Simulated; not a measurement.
# Lu/MgCl₂/Y, plane by plane

A film of MgCl₂ between Lu and Y, with empty space beyond the electrodes. The atoms were relaxed with PBE with D3(BJ) dispersion.

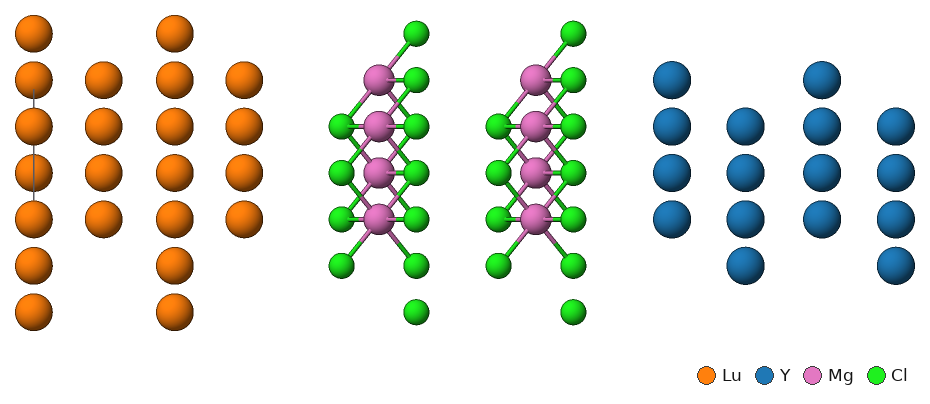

Left to right the picture shows four planes of Lu, six planes that each hold Mg or Cl, and four planes of Y. From its first to its last plane the MgCl₂ film measures 8.79 Å. Next to it the electrodes' nearest planes stand 3.69 Å away on the left and 3.74 Å on the right. To share one net in the plane, the materials are stretched (+) or compressed (−) along the interface: MgCl₂ by −3.3 % and Y by −3.8 %.

| plane | atoms | distance to the next (Å) |
| --- | --- | --- |
| 1 | 1 Lu | 2.65 |
| 2 | 1 Lu | 2.70 |
| 3 | 1 Lu | 2.63 |
| 4 | 1 Lu | 3.69 |
| 5 | 1 Cl | 1.42 |
| 6 | 1 Mg | 1.41 |
| 7 | 1 Cl | 3.12 |
| 8 | 1 Cl | 1.41 |
| 9 | 1 Mg | 1.42 |
| 10 | 1 Cl | 3.74 |
| 11 | 1 Y | 2.79 |
| 12 | 1 Y | 2.90 |
| 13 | 1 Y | 2.80 |
| 14 | 1 Y |  |

The run (relaxation of atoms, PBE+D3(BJ), Y2Lu2MgCl2, 14 atoms, k-mesh 8×8×1, cutoff 420 eV) took 2.3 min on 4 threads of Arm Neoverse V2, shared host.
